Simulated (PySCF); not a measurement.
Geometry relaxation, with input and output: NaP$_{3}$H$_{5}$ (charge +1)

- system: NaP$_{3}$H$_{5}$, charge +1
- method: PBE0-D3(BJ)/def2-SVP geometry optimisation, gas phase (PySCF 2.14.0)

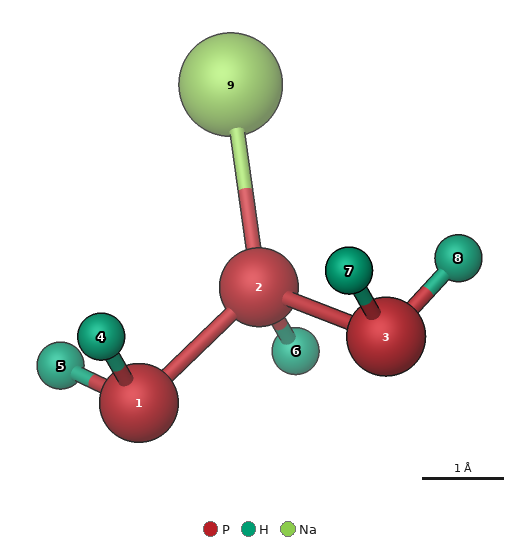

*The input geometry (ball-and-stick view, seen at a tilt; atoms are numbered from 1 in the order of the input). Sticks mark near contacts.*

Bond lengths as drawn: H–P 1.40 Å, Na–P 2.80 Å and P–P 2.16 Å.

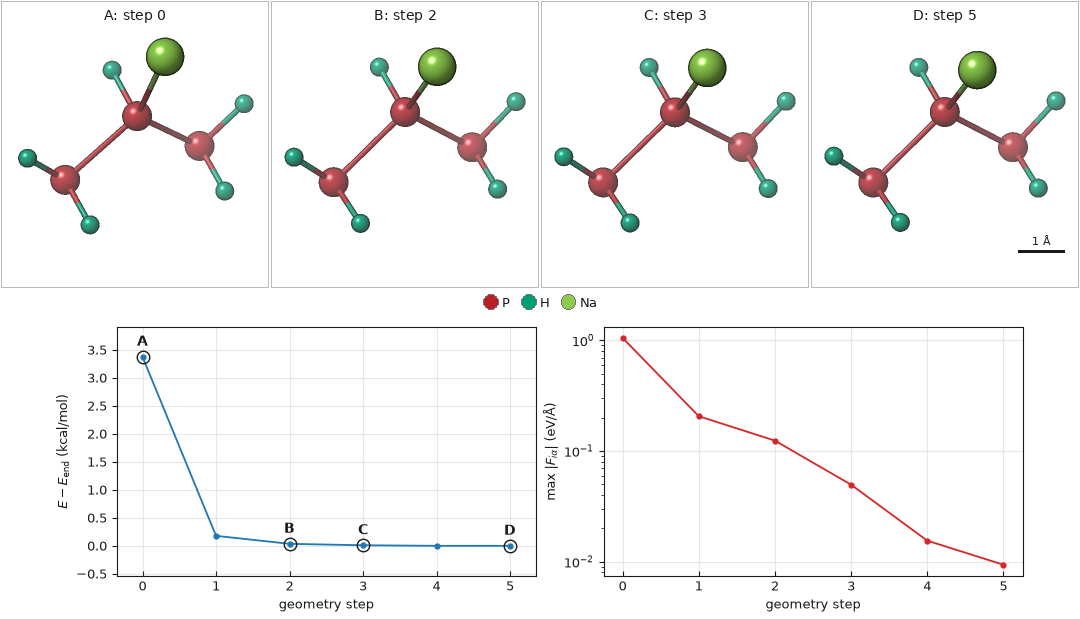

*Frames of the relaxation (ball-and-stick view, seen at a tilt) above the curves, on which the letters mark them (steps are counted from 0).*

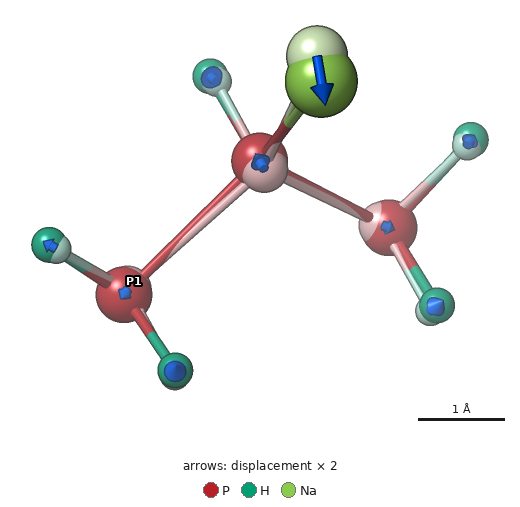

*Start (faint) and end (solid) with the displacements as blue arrows, magnified 2 times (ball-and-stick view, seen at a tilt). The two geometries are laid on each other by the best rigid fit.*

Over 5 geometry steps the energy falls by 3.38 kcal/mol. The largest force component goes from 1.1 to 0.0094 eV/Å. Na9 moves most after the best rigid fit: 0.30 Å. By element the largest moves are Na 0.30 Å, H 0.19 Å, P 0.15 Å. Among the contacts that change: P1–P2 2.165 → 2.236 Å, P1–H4 1.402 → 1.431 Å, P2–H6 1.398 → 1.424 Å, P2–Na9 2.801 → 2.807 Å. Among the angles that change: H6–P2–Na9 103.3° → 114.7°, P1–P2–Na9 129.3° → 121.8°, P3–P2–Na9 127.5° → 122.4°. (Atoms are counted from 1 in the order of the input.)

These pictures come from the run below.

### The input
```
{"job": {"xc": "PBE0", "basis": "def2-SVP", "d3": "d3bj", "grid": 1, "kind": "geom"}, "charge": 1, "multiplicity": 1}
P      1.646542     0.152127    -0.472371
P     -0.042198    -0.408600     0.760044
P     -1.587467    -0.114537    -0.727235
H      1.518135     1.515344    -0.170525
H      2.584624    -0.050821     0.547933
H      0.092859    -1.775216     0.498155
H     -1.723797     1.249751    -0.432366
H     -2.625062    -0.473772     0.143369
Na    -0.317802    -0.310339     3.545589
```

The first line tells a small driver script what to run in PySCF; the rest is the geometry in Å.

Command:
```bash
OMP_NUM_THREADS=1 python <driver script> task.json out
```

### The program's output
```
step   0  E = -1188.30120771  max force = 0.020518
step   1  E = -1188.30630419  max force = 0.004018
step   2  E = -1188.30653189  max force = 0.002417
step   3  E = -1188.30657290  max force = 0.000966
step   4  E = -1188.30658890  max force = 0.000302
step   5  E = -1188.30658868  max force = 0.000183
optimisation converged
```

### Trajectory as extended XYZ (Å, eV, eV/Å), 6 frames, from step=0 to step=5
```
9
Properties=species:S:1:pos:R:3:forces:R:3 step=0 energy=-32335.32287
P     1.6465    0.1521   -0.4724    0.4391  -0.0999  -0.9982
P    -0.0422   -0.4086    0.7600   -0.0717  -0.0382   1.0360
P    -1.5875   -0.1145   -0.7272   -0.2634  -0.1741  -1.0551
H     1.5181    1.5153   -0.1705   -0.0353   0.6123   0.0881
H     2.5846   -0.0508    0.5479    0.4650  -0.1094   0.4466
H     0.0929   -1.7752    0.4982    0.0545  -0.6853  -0.0092
H    -1.7238    1.2497   -0.4324   -0.0791   0.6008   0.0857
H    -2.6251   -0.4738    0.1434   -0.5041  -0.1766   0.3605
Na   -0.3178   -0.3103    3.5456   -0.0051   0.0705   0.0456
9
Properties=species:S:1:pos:R:3:forces:R:3 step=1 energy=-32335.46155
P     1.6981    0.1316   -0.4911    0.1713   0.1557   0.1250
P    -0.0402   -0.4821    0.7622    0.0148  -0.1957   0.0616
P    -1.6380   -0.1539   -0.7582   -0.2066   0.1301   0.0963
H     1.5471    1.5218   -0.1601    0.0079  -0.1375  -0.0264
H     2.6506   -0.0865    0.5637   -0.0978   0.0238  -0.1170
H     0.0975   -1.8859    0.5234   -0.0093   0.1087   0.0467
H    -1.7652    1.2408   -0.4360    0.0128  -0.1385  -0.0278
H    -2.6957   -0.5281    0.1408    0.1045   0.0389  -0.0988
Na   -0.3069    0.0226    3.5457    0.0025   0.0145  -0.0598
9
Properties=species:S:1:pos:R:3:forces:R:3 step=2 energy=-32335.46775
P     1.6994    0.1219   -0.4883    0.0230   0.0066   0.0540
P    -0.0377   -0.5023    0.7754    0.0060  -0.0285  -0.1243
P    -1.6372   -0.1679   -0.7536   -0.0312  -0.0001   0.0514
H     1.5421    1.5033   -0.1512   -0.0020  -0.0078   0.0030
H     2.6516   -0.0970    0.5569    0.0032   0.0062  -0.0117
H     0.1008   -1.9027    0.5529   -0.0001   0.0086   0.0180
H    -1.7620    1.2190   -0.4259    0.0036  -0.0063   0.0030
H    -2.6921   -0.5444    0.1366   -0.0001   0.0042  -0.0118
Na   -0.3184    0.1504    3.4859   -0.0023   0.0172   0.0184
9
Properties=species:S:1:pos:R:3:forces:R:3 step=3 energy=-32335.46886
P     1.7126    0.1208   -0.4862   -0.0427  -0.0216  -0.0205
P    -0.0368   -0.5041    0.7620   -0.0039   0.0065  -0.0350
P    -1.6516   -0.1768   -0.7536    0.0497  -0.0155  -0.0122
H     1.5517    1.4987   -0.1445   -0.0003   0.0334   0.0071
H     2.6553   -0.1023    0.5638    0.0166  -0.0068   0.0317
H     0.1035   -1.9042    0.5522    0.0034  -0.0249   0.0026
H    -1.7755    1.2075   -0.4227   -0.0055   0.0325   0.0063
H    -2.6963   -0.5567    0.1439   -0.0180  -0.0098   0.0293
Na   -0.3163    0.1965    3.4735    0.0007   0.0062  -0.0094
9
Properties=species:S:1:pos:R:3:forces:R:3 step=4 energy=-32335.46930
P     1.7106    0.1174   -0.4854   -0.0113  -0.0112  -0.0042
P    -0.0366   -0.5136    0.7602   -0.0064   0.0083  -0.0087
P    -1.6507   -0.1853   -0.7531    0.0155  -0.0089  -0.0018
H     1.5468    1.4949   -0.1387    0.0008   0.0122   0.0019
H     2.6519   -0.1080    0.5669    0.0088  -0.0008   0.0107
H     0.1059   -1.9151    0.5585    0.0030  -0.0088  -0.0037
H    -1.7739    1.1995   -0.4190   -0.0025   0.0105   0.0013
H    -2.6929   -0.5674    0.1479   -0.0088  -0.0016   0.0097
Na   -0.3145    0.2565    3.4505    0.0010   0.0004  -0.0051
9
Properties=species:S:1:pos:R:3:forces:R:3 step=5 energy=-32335.46929
P     1.7121    0.1177   -0.4829    0.0018   0.0043   0.0004
P    -0.0376   -0.5148    0.7574   -0.0011  -0.0094   0.0007
P    -1.6539   -0.1883   -0.7524   -0.0012   0.0039  -0.0001
H     1.5478    1.4959   -0.1359    0.0003  -0.0026  -0.0015
H     2.6507   -0.1080    0.5728   -0.0038   0.0000  -0.0020
H     0.1070   -1.9165    0.5557    0.0007   0.0034  -0.0005
H    -1.7767    1.1977   -0.4198    0.0004  -0.0031  -0.0018
H    -2.6940   -0.5690    0.1528    0.0036   0.0013  -0.0012
Na   -0.3090    0.2641    3.4401   -0.0006   0.0022   0.0060
```

### Results in brief

| quantity | value |
| --- | --- |
| outcome | converged |
| total energy | −1188.306589 hartree |
| point group | Cs |
| hardware | 1 CPU thread, shared host |
| wall time | 20 s |
| peak memory | 0.48 GiB |

Hardware used: one thread of Arm Neoverse V1. The machine was shared with other jobs.
